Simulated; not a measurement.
**Molecular dynamics of C₂H₈AlN (part 1 of 5)**

System: C₂H₈AlN.
Method: UKS BLYP/def2-SVP.

It belongs to a series of runs on one base structure; here: dynamics from the highest image of the converged band. Figures and captions count atoms from 1; the log counts them from 0 in places.

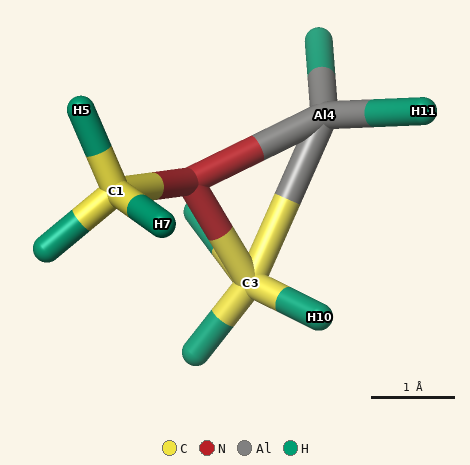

*The input geometry (stick view, seen at a tilt; atoms are numbered from 1 in the order of the input). Sticks mark near contacts.*

### The input
```yaml
crystal:
  periodic: [false, false, false]
  atoms:
    - { symbol: C, position_ang: [-0.445603, 1.555896, -0.236632] }
    - { symbol: "N", position_ang: [-0.361995, 0.143646, 0.146736] }
    - { symbol: C, position_ang: [0.931132, -0.423512, 0.751609] }
    - { symbol: Al, position_ang: [-0.382278, -1.609294, -0.594358] }
    - { symbol: H, position_ang: [-1.440836, 1.779966, -0.672183] }
    - { symbol: H, position_ang: [-0.291606, 2.220067, 0.64126] }
    - { symbol: H, position_ang: [0.340358, 1.801822, -0.989472] }
    - { symbol: H, position_ang: [-0.260072, -0.627723, 1.219556] }
    - { symbol: H, position_ang: [1.275798, 0.093369, 1.673331] }
    - { symbol: H, position_ang: [1.807716, -0.536032, 0.063313] }
    - { symbol: H, position_ang: [0.359347, -1.843301, -1.987513] }
    - { symbol: H, position_ang: [-1.455061, -2.610204, 0.018352] }
magnetization:
  spin_polarized: true
basis:
  gaussian: { orbitals: def2-SVP }
hamiltonian:
  xc: blyp
md:
  timestep: 0.5
  n_steps: 200
  ensemble: nve
  temperature: 100.0
  initial_velocities: maxwell_boltzmann
  seed: 7988
```

Run on 2 threads of Intel Xeon (Sapphire Rapids), 16 GiB of memory available, shared host.

Launched with:
```bash
dft run input.yaml --threads 2 --pin off --max-ram 3072MiB --backend cpu --events-out ev --progress --plain --runs-dir out
```

### Output
```
Engine: dft, x86_64-unknown-linux-gnu
Functional definition: BLYP
  parameter beta = 0.0042
  parameter a = 0.04918
  parameter b = 0.132
  parameter c = 0.2533
  parameter d = 0.349
  exchange = b88_x(beta = beta)
  correlation = lyp_c(a = a, b = b, c = c, d = d)
1145 factors; their error is unknown
mean field evaluation 1: about -10270.0665 eV, gradient 4.6e1 eV
mean field evaluation 2: about -10220.9769 eV, gradient 1.0e2 eV
mean field evaluation 4: about -10280.5866 eV, gradient 1.2e1 eV
mean field evaluation 8: about -10281.2736 eV, gradient 1.8e-1 eV
mean field evaluation 16: about -10281.2147 eV, gradient 1.1e-4 eV
mean field -10281.21473287 eV, -377.8276725755 hartree, gradient 2.2e-5 eV, S^2 0.000000; 0 other end points of the search recorded, 0 dependent functions left out
the calculation of the forces begins
reference -10281.21507875 eV, -377.8276852860 hartree; 20, 20 occupied and 80, 80 virtual orbitals, 1145 factors
md step     0: t =     0.00 fs  T =   100.0 K  F+E_penalty+E_count = -10281.21473287 eV  E_kin = 0.129260 eV  conserved = -10281.08547287 eV  (30 SCF iters)
these checks for a lower state are left out or cut short: starts, cluster_reference, orbital_swaps, neighbouring_geometries, increment
1145 factors; their error is unknown
mean field -10281.21041652 eV, -377.8275139524 hartree, gradient 1.0e-5 eV, S^2 0.000000; 0 other end points of the search recorded, 0 dependent functions left out
the calculation of the forces begins
reference -10281.21076254 eV, -377.8275266686 hartree; 20, 20 occupied and 80, 80 virtual orbitals, 1145 factors
md step     1: t =     0.50 fs  T =    96.7 K  F+E_penalty+E_count = -10281.21041652 eV  E_kin = 0.125045 eV  conserved = -10281.08537114 eV  (35 SCF iters)
[... from here on the SCF iterations and repeated set-up lines of each step are left out, up to the last step ...]
md step     2: t =     1.00 fs  T =    87.9 K  F+E_penalty+E_count = -10281.19876187 eV  E_kin = 0.113589 eV  conserved = -10281.08517242 eV  (35 SCF iters)
md step     3: t =     1.50 fs  T =    75.7 K  F+E_penalty+E_count = -10281.18278569 eV  E_kin = 0.097851 eV  conserved = -10281.08493421 eV  (35 SCF iters)
md step     4: t =     2.00 fs  T =    63.0 K  F+E_penalty+E_count = -10281.16617815 eV  E_kin = 0.081466 eV  conserved = -10281.08471262 eV  (35 SCF iters)
md step     5: t =     2.50 fs  T =    52.5 K  F+E_penalty+E_count = -10281.15240690 eV  E_kin = 0.067854 eV  conserved = -10281.08455292 eV  (26 SCF iters)
md step     6: t =     3.00 fs  T =    46.0 K  F+E_penalty+E_count = -10281.14398914 eV  E_kin = 0.059506 eV  conserved = -10281.08448280 eV  (26 SCF iters)
md step     7: t =     3.50 fs  T =    44.5 K  F+E_penalty+E_count = -10281.14203738 eV  E_kin = 0.057527 eV  conserved = -10281.08451037 eV  (26 SCF iters)
md step     8: t =     4.00 fs  T =    47.6 K  F+E_penalty+E_count = -10281.14612388 eV  E_kin = 0.061500 eV  conserved = -10281.08462410 eV  (26 SCF iters)
md step     9: t =     4.50 fs  T =    53.9 K  F+E_penalty+E_count = -10281.15446063 eV  E_kin = 0.069664 eV  conserved = -10281.08479658 eV  (34 SCF iters)
md step    10: t =     5.00 fs  T =    61.4 K  F+E_penalty+E_count = -10281.16434497 eV  E_kin = 0.079357 eV  conserved = -10281.08498812 eV  (34 SCF iters)
md step    11: t =     5.50 fs  T =    67.8 K  F+E_penalty+E_count = -10281.17280362 eV  E_kin = 0.087652 eV  conserved = -10281.08515160 eV  (34 SCF iters)
md step    12: t =     6.00 fs  T =    71.3 K  F+E_penalty+E_count = -10281.17735276 eV  E_kin = 0.092115 eV  conserved = -10281.08523821 eV  (34 SCF iters)
md step    13: t =     6.50 fs  T =    70.8 K  F+E_penalty+E_count = -10281.17676329 eV  E_kin = 0.091554 eV  conserved = -10281.08520910 eV  (34 SCF iters)
md step    14: t =     7.00 fs  T =    67.0 K  F+E_penalty+E_count = -10281.17164441 eV  E_kin = 0.086592 eV  conserved = -10281.08505277 eV  (34 SCF iters)
md step    15: t =     7.50 fs  T =    61.7 K  F+E_penalty+E_count = -10281.16458105 eV  E_kin = 0.079779 eV  conserved = -10281.08480179 eV  (34 SCF iters)
md step    16: t =     8.00 fs  T =    58.1 K  F+E_penalty+E_count = -10281.15958465 eV  E_kin = 0.075050 eV  conserved = -10281.08453508 eV  (34 SCF iters)
md step    17: t =     8.50 fs  T =    59.2 K  F+E_penalty+E_count = -10281.16085742 eV  E_kin = 0.076507 eV  conserved = -10281.08435051 eV  (33 SCF iters)
md step    18: t =     9.00 fs  T =    67.3 K  F+E_penalty+E_count = -10281.17129920 eV  E_kin = 0.086984 eV  conserved = -10281.08431506 eV  (32 SCF iters)
md step    19: t =     9.50 fs  T =    82.8 K  F+E_penalty+E_count = -10281.19150496 eV  E_kin = 0.107082 eV  conserved = -10281.08442264 eV  (33 SCF iters)
md step    20: t =    10.00 fs  T =   104.6 K  F+E_penalty+E_count = -10281.21986421 eV  E_kin = 0.135270 eV  conserved = -10281.08459417 eV  (33 SCF iters)
md step    21: t =    10.50 fs  T =   130.8 K  F+E_penalty+E_count = -10281.25376175 eV  E_kin = 0.169042 eV  conserved = -10281.08472018 eV  (33 SCF iters)
md step    22: t =    11.00 fs  T =   159.8 K  F+E_penalty+E_count = -10281.29125471 eV  E_kin = 0.206540 eV  conserved = -10281.08471465 eV  (33 SCF iters)
md step    23: t =    11.50 fs  T =   191.8 K  F+E_penalty+E_count = -10281.33242874 eV  E_kin = 0.247883 eV  conserved = -10281.08454567 eV  (33 SCF iters)
md step    24: t =    12.00 fs  T =   228.8 K  F+E_penalty+E_count = -10281.37995031 eV  E_kin = 0.295714 eV  conserved = -10281.08423679 eV  (33 SCF iters)
md step    25: t =    12.50 fs  T =   274.6 K  F+E_penalty+E_count = -10281.43877326 eV  E_kin = 0.354923 eV  conserved = -10281.08385040 eV  (33 SCF iters)
md step    26: t =    13.00 fs  T =   334.0 K  F+E_penalty+E_count = -10281.51522906 eV  E_kin = 0.431759 eV  conserved = -10281.08346968 eV  (32 SCF iters)
md step    27: t =    13.50 fs  T =   412.0 K  F+E_penalty+E_count = -10281.61577577 eV  E_kin = 0.532591 eV  conserved = -10281.08318508 eV  (32 SCF iters)
md step    28: t =    14.00 fs  T =   512.6 K  F+E_penalty+E_count = -10281.74562597 eV  E_kin = 0.662543 eV  conserved = -10281.08308334 eV  (32 SCF iters)
md step    29: t =    14.50 fs  T =   637.6 K  F+E_penalty+E_count = -10281.90742922 eV  E_kin = 0.824193 eV  conserved = -10281.08323585 eV  (32 SCF iters)
md step    30: t =    15.00 fs  T =   786.4 K  F+E_penalty+E_count = -10282.10017707 eV  E_kin = 1.016488 eV  conserved = -10281.08368888 eV  (31 SCF iters)
md step    31: t =    15.50 fs  T =   954.7 K  F+E_penalty+E_count = -10282.31847127 eV  E_kin = 1.234009 eV  conserved = -10281.08446265 eV  (31 SCF iters)
md step    32: t =    16.00 fs  T =  1134.6 K  F+E_penalty+E_count = -10282.55220064 eV  E_kin = 1.466647 eV  conserved = -10281.08555367 eV  (31 SCF iters)
md step    33: t =    16.50 fs  T =  1315.0 K  F+E_penalty+E_count = -10282.78664340 eV  E_kin = 1.699722 eV  conserved = -10281.08692125 eV  (31 SCF iters)
md step    34: t =    17.00 fs  T =  1481.3 K  F+E_penalty+E_count = -10283.00322669 eV  E_kin = 1.914787 eV  conserved = -10281.08843930 eV  (31 SCF iters)
md step    35: t =    17.50 fs  T =  1618.2 K  F+E_penalty+E_count = -10283.18152941 eV  E_kin = 2.091673 eV  conserved = -10281.08985649 eV  (31 SCF iters)
md step    36: t =    18.00 fs  T =  1711.3 K  F+E_penalty+E_count = -10283.30290241 eV  E_kin = 2.212054 eV  conserved = -10281.09084805 eV  (31 SCF iters)
md step    37: t =    18.50 fs  T =  1751.3 K  F+E_penalty+E_count = -10283.35488981 eV  E_kin = 2.263724 eV  conserved = -10281.09116613 eV  (30 SCF iters)
md step    38: t =    19.00 fs  T =  1735.8 K  F+E_penalty+E_count = -10283.33446933 eV  E_kin = 2.243700 eV  conserved = -10281.09076975 eV  (31 SCF iters)
md step    39: t =    19.50 fs  T =  1670.0 K  F+E_penalty+E_count = -10283.24848352 eV  E_kin = 2.158657 eV  conserved = -10281.08982617 eV  (31 SCF iters)
md step    40: t =    20.00 fs  T =  1564.7 K  F+E_penalty+E_count = -10283.11120209 eV  E_kin = 2.022578 eV  conserved = -10281.08862378 eV  (31 SCF iters)
md step    41: t =    20.50 fs  T =  1433.4 K  F+E_penalty+E_count = -10282.94027017 eV  E_kin = 1.852828 eV  conserved = -10281.08744207 eV  (31 SCF iters)
md step    42: t =    21.00 fs  T =  1289.1 K  F+E_penalty+E_count = -10282.75276835 eV  E_kin = 1.666300 eV  conserved = -10281.08646839 eV  (31 SCF iters)
md step    43: t =    21.50 fs  T =  1142.5 K  F+E_penalty+E_count = -10282.56260281 eV  E_kin = 1.476839 eV  conserved = -10281.08576355 eV  (32 SCF iters)
md step    44: t =    22.00 fs  T =  1001.4 K  F+E_penalty+E_count = -10282.37968593 eV  E_kin = 1.294396 eV  conserved = -10281.08528975 eV  (33 SCF iters)
md step    45: t =    22.50 fs  T =   870.8 K  F+E_penalty+E_count = -10282.21056442 eV  E_kin = 1.125605 eV  conserved = -10281.08495904 eV  (33 SCF iters)
md step    46: t =    23.00 fs  T =   754.4 K  F+E_penalty+E_count = -10282.05976032 eV  E_kin = 0.975074 eV  conserved = -10281.08468625 eV  (33 SCF iters)
md step    47: t =    23.50 fs  T =   655.0 K  F+E_penalty+E_count = -10281.93107399 eV  E_kin = 0.846659 eV  conserved = -10281.08441493 eV  (32 SCF iters)
md step    48: t =    24.00 fs  T =   575.8 K  F+E_penalty+E_count = -10281.82844643 eV  E_kin = 0.744326 eV  conserved = -10281.08412004 eV  (32 SCF iters)
md step    49: t =    24.50 fs  T =   520.3 K  F+E_penalty+E_count = -10281.75632191 eV  E_kin = 0.672520 eV  conserved = -10281.08380142 eV  (33 SCF iters)
md step    50: t =    25.00 fs  T =   492.1 K  F+E_penalty+E_count = -10281.71960109 eV  E_kin = 0.636119 eV  conserved = -10281.08348161 eV  (32 SCF iters)
md step    51: t =    25.50 fs  T =   495.1 K  F+E_penalty+E_count = -10281.72323398 eV  E_kin = 0.640021 eV  conserved = -10281.08321290 eV  (32 SCF iters)
md step    52: t =    26.00 fs  T =   532.5 K  F+E_penalty+E_count = -10281.77138523 eV  E_kin = 0.688298 eV  conserved = -10281.08308678 eV  (31 SCF iters)
md step    53: t =    26.50 fs  T =   605.6 K  F+E_penalty+E_count = -10281.86604357 eV  E_kin = 0.782798 eV  conserved = -10281.08324577 eV  (31 SCF iters)
md step    54: t =    27.00 fs  T =   712.6 K  F+E_penalty+E_count = -10282.00495327 eV  E_kin = 0.921065 eV  conserved = -10281.08388846 eV  (31 SCF iters)
md step    55: t =    27.50 fs  T =   846.0 K  F+E_penalty+E_count = -10282.17883916 eV  E_kin = 1.093577 eV  conserved = -10281.08526207 eV  (31 SCF iters)
md step    56: t =    28.00 fs  T =   990.6 K  F+E_penalty+E_count = -10282.36812353 eV  E_kin = 1.280511 eV  conserved = -10281.08761216 eV  (31 SCF iters)
md step    57: t =    28.50 fs  T =  1121.1 K  F+E_penalty+E_count = -10282.54010085 eV  E_kin = 1.449118 eV  conserved = -10281.09098323 eV  (31 SCF iters)
md step    58: t =    29.00 fs  T =  1203.2 K  F+E_penalty+E_count = -10282.64991883 eV  E_kin = 1.555251 eV  conserved = -10281.09466750 eV  (31 SCF iters)
md step    59: t =    29.50 fs  T =  1204.6 K  F+E_penalty+E_count = -10282.65345988 eV  E_kin = 1.557084 eV  conserved = -10281.09637626 eV  (32 SCF iters)
md step    60: t =    30.00 fs  T =  1121.4 K  F+E_penalty+E_count = -10282.54208878 eV  E_kin = 1.449481 eV  conserved = -10281.09260775 eV  (31 SCF iters)
md step    61: t =    30.50 fs  T =  1009.5 K  F+E_penalty+E_count = -10282.38811184 eV  E_kin = 1.304921 eV  conserved = -10281.08319046 eV  (32 SCF iters)
md step    62: t =    31.00 fs  T =   973.8 K  F+E_penalty+E_count = -10282.33529455 eV  E_kin = 1.258791 eV  conserved = -10281.07650370 eV  (30 SCF iters)
md step    63: t =    31.50 fs  T =  1081.2 K  F+E_penalty+E_count = -10282.47855513 eV  E_kin = 1.397606 eV  conserved = -10281.08094899 eV  (31 SCF iters)
md step    64: t =    32.00 fs  T =  1287.3 K  F+E_penalty+E_count = -10282.75518586 eV  E_kin = 1.663955 eV  conserved = -10281.09123122 eV  (32 SCF iters)
md step    65: t =    32.50 fs  T =  1482.9 K  F+E_penalty+E_count = -10283.01394385 eV  E_kin = 1.916788 eV  conserved = -10281.09715568 eV  (31 SCF iters)
md step    66: t =    33.00 fs  T =  1592.2 K  F+E_penalty+E_count = -10283.15478843 eV  E_kin = 2.058028 eV  conserved = -10281.09676054 eV  (31 SCF iters)
md step    67: t =    33.50 fs  T =  1604.1 K  F+E_penalty+E_count = -10283.16699423 eV  E_kin = 2.073489 eV  conserved = -10281.09350505 eV  (31 SCF iters)
md step    68: t =    34.00 fs  T =  1544.7 K  F+E_penalty+E_count = -10283.08696417 eV  E_kin = 1.996695 eV  conserved = -10281.09026967 eV  (31 SCF iters)
md step    69: t =    34.50 fs  T =  1445.5 K  F+E_penalty+E_count = -10282.95643891 eV  E_kin = 1.868397 eV  conserved = -10281.08804169 eV  (30 SCF iters)
md step    70: t =    35.00 fs  T =  1329.9 K  F+E_penalty+E_count = -10282.80576516 eV  E_kin = 1.719015 eV  conserved = -10281.08674989 eV  (31 SCF iters)
md step    71: t =    35.50 fs  T =  1212.4 K  F+E_penalty+E_count = -10282.65320568 eV  E_kin = 1.567190 eV  conserved = -10281.08601552 eV  (31 SCF iters)
md step    72: t =    36.00 fs  T =  1101.8 K  F+E_penalty+E_count = -10282.50966847 eV  E_kin = 1.424201 eV  conserved = -10281.08546780 eV  (31 SCF iters)
md step    73: t =    36.50 fs  T =  1004.9 K  F+E_penalty+E_count = -10282.38373835 eV  E_kin = 1.298871 eV  conserved = -10281.08486700 eV  (31 SCF iters)
md step    74: t =    37.00 fs  T =   928.9 K  F+E_penalty+E_count = -10282.28492009 eV  E_kin = 1.200749 eV  conserved = -10281.08417100 eV  (31 SCF iters)
md step    75: t =    37.50 fs  T =   882.3 K  F+E_penalty+E_count = -10282.22400070 eV  E_kin = 1.140449 eV  conserved = -10281.08355185 eV  (31 SCF iters)
md step    76: t =    38.00 fs  T =   872.0 K  F+E_penalty+E_count = -10282.21037310 eV  E_kin = 1.127083 eV  conserved = -10281.08329019 eV  (32 SCF iters)
md step    77: t =    38.50 fs  T =   900.8 K  F+E_penalty+E_count = -10282.24793171 eV  E_kin = 1.164365 eV  conserved = -10281.08356628 eV  (32 SCF iters)
md step    78: t =    39.00 fs  T =   965.6 K  F+E_penalty+E_count = -10282.33248913 eV  E_kin = 1.248165 eV  conserved = -10281.08432393 eV  (33 SCF iters)
md step    79: t =    39.50 fs  T =  1057.7 K  F+E_penalty+E_count = -10282.45259042 eV  E_kin = 1.367238 eV  conserved = -10281.08535207 eV  (33 SCF iters)
md step    80: t =    40.00 fs  T =  1165.2 K  F+E_penalty+E_count = -10282.59260438 eV  E_kin = 1.506098 eV  conserved = -10281.08650683 eV  (31 SCF iters)
md step    81: t =    40.50 fs  T =  1274.3 K  F+E_penalty+E_count = -10282.73501130 eV  E_kin = 1.647136 eV  conserved = -10281.08787578 eV  (31 SCF iters)
md step    82: t =    41.00 fs  T =  1369.2 K  F+E_penalty+E_count = -10282.85959875 eV  E_kin = 1.769830 eV  conserved = -10281.08976844 eV  (31 SCF iters)
md step    83: t =    41.50 fs  T =  1429.2 K  F+E_penalty+E_count = -10282.93983456 eV  E_kin = 1.847337 eV  conserved = -10281.09249801 eV  (31 SCF iters)
md step    84: t =    42.00 fs  T =  1426.8 K  F+E_penalty+E_count = -10282.94009190 eV  E_kin = 1.844330 eV  conserved = -10281.09576218 eV  (30 SCF iters)
md step    85: t =    42.50 fs  T =  1334.9 K  F+E_penalty+E_count = -10282.82307271 eV  E_kin = 1.725553 eV  conserved = -10281.09752015 eV  (30 SCF iters)
md step    86: t =    43.00 fs  T =  1151.6 K  F+E_penalty+E_count = -10282.58218687 eV  E_kin = 1.488582 eV  conserved = -10281.09360496 eV  (31 SCF iters)
md step    87: t =    43.50 fs  T =   939.8 K  F+E_penalty+E_count = -10282.29717601 eV  E_kin = 1.214841 eV  conserved = -10281.08233511 eV  (31 SCF iters)
md step    88: t =    44.00 fs  T =   827.3 K  F+E_penalty+E_count = -10282.14223708 eV  E_kin = 1.069314 eV  conserved = -10281.07292349 eV  (30 SCF iters)
md step    89: t =    44.50 fs  T =   907.0 K  F+E_penalty+E_count = -10282.25001171 eV  E_kin = 1.172355 eV  conserved = -10281.07765672 eV  (31 SCF iters)
md step    90: t =    45.00 fs  T =  1131.4 K  F+E_penalty+E_count = -10282.55352550 eV  E_kin = 1.462479 eV  conserved = -10281.09104648 eV  (31 SCF iters)
md step    91: t =    45.50 fs  T =  1360.1 K  F+E_penalty+E_count = -10282.85720947 eV  E_kin = 1.758113 eV  conserved = -10281.09909683 eV  (31 SCF iters)
md step    92: t =    46.00 fs  T =  1490.6 K  F+E_penalty+E_count = -10283.02557765 eV  E_kin = 1.926723 eV  conserved = -10281.09885421 eV  (31 SCF iters)
md step    93: t =    46.50 fs  T =  1504.3 K  F+E_penalty+E_count = -10283.03931981 eV  E_kin = 1.944423 eV  conserved = -10281.09489649 eV  (31 SCF iters)
md step    94: t =    47.00 fs  T =  1431.1 K  F+E_penalty+E_count = -10282.94075232 eV  E_kin = 1.849874 eV  conserved = -10281.09087796 eV  (31 SCF iters)
md step    95: t =    47.50 fs  T =  1309.9 K  F+E_penalty+E_count = -10282.78103945 eV  E_kin = 1.693125 eV  conserved = -10281.08791413 eV  (31 SCF iters)
md step    96: t =    48.00 fs  T =  1172.0 K  F+E_penalty+E_count = -10282.60075041 eV  E_kin = 1.514893 eV  conserved = -10281.08585744 eV  (31 SCF iters)
md step    97: t =    48.50 fs  T =  1040.6 K  F+E_penalty+E_count = -10282.42942609 eV  E_kin = 1.345051 eV  conserved = -10281.08437466 eV  (32 SCF iters)
md step    98: t =    49.00 fs  T =   932.7 K  F+E_penalty+E_count = -10282.28895007 eV  E_kin = 1.205578 eV  conserved = -10281.08337198 eV  (31 SCF iters)
md step    99: t =    49.50 fs  T =   859.6 K  F+E_penalty+E_count = -10282.19411639 eV  E_kin = 1.111131 eV  conserved = -10281.08298516 eV  (31 SCF iters)
md step   100: t =    50.00 fs  T =   825.5 K  F+E_penalty+E_count = -10282.15039514 eV  E_kin = 1.067084 eV  conserved = -10281.08331128 eV  (32 SCF iters)
md step   101: t =    50.50 fs  T =   826.5 K  F+E_penalty+E_count = -10282.15255740 eV  E_kin = 1.068380 eV  conserved = -10281.08417760 eV  (32 SCF iters)
md step   102: t =    51.00 fs  T =   852.6 K  F+E_penalty+E_count = -10282.18728230 eV  E_kin = 1.102099 eV  conserved = -10281.08518303 eV  (32 SCF iters)
md step   103: t =    51.50 fs  T =   892.1 K  F+E_penalty+E_count = -10282.23907292 eV  E_kin = 1.153125 eV  conserved = -10281.08594788 eV  (32 SCF iters)
md step   104: t =    52.00 fs  T =   935.8 K  F+E_penalty+E_count = -10282.29593932 eV  E_kin = 1.209639 eV  conserved = -10281.08630047 eV  (32 SCF iters)
md step   105: t =    52.50 fs  T =   979.3 K  F+E_penalty+E_count = -10282.35212984 eV  E_kin = 1.265861 eV  conserved = -10281.08626904 eV  (32 SCF iters)
md step   106: t =    53.00 fs  T =  1022.7 K  F+E_penalty+E_count = -10282.40789280 eV  E_kin = 1.321923 eV  conserved = -10281.08597012 eV  (31 SCF iters)
md step   107: t =    53.50 fs  T =  1069.4 K  F+E_penalty+E_count = -10282.46782152 eV  E_kin = 1.382303 eV  conserved = -10281.08551872 eV  (32 SCF iters)
md step   108: t =    54.00 fs  T =  1124.9 K  F+E_penalty+E_count = -10282.53910334 eV  E_kin = 1.454092 eV  conserved = -10281.08501114 eV  (32 SCF iters)
md step   109: t =    54.50 fs  T =  1195.6 K  F+E_penalty+E_count = -10282.62998153 eV  E_kin = 1.545417 eV  conserved = -10281.08456445 eV  (31 SCF iters)
md step   110: t =    55.00 fs  T =  1287.0 K  F+E_penalty+E_count = -10282.74790655 eV  E_kin = 1.663524 eV  conserved = -10281.08438247 eV  (31 SCF iters)
md step   111: t =    55.50 fs  T =  1401.6 K  F+E_penalty+E_count = -10282.89647083 eV  E_kin = 1.811645 eV  conserved = -10281.08482572 eV  (31 SCF iters)
```

Time and hardware: the BLYP/def2-SVP dynamics run behind this (12 atoms in its input) took 6.3 min of wall time on 2 threads of Intel Xeon Platinum 8488C (Sapphire Rapids). The machine was shared, and the program was a development build.
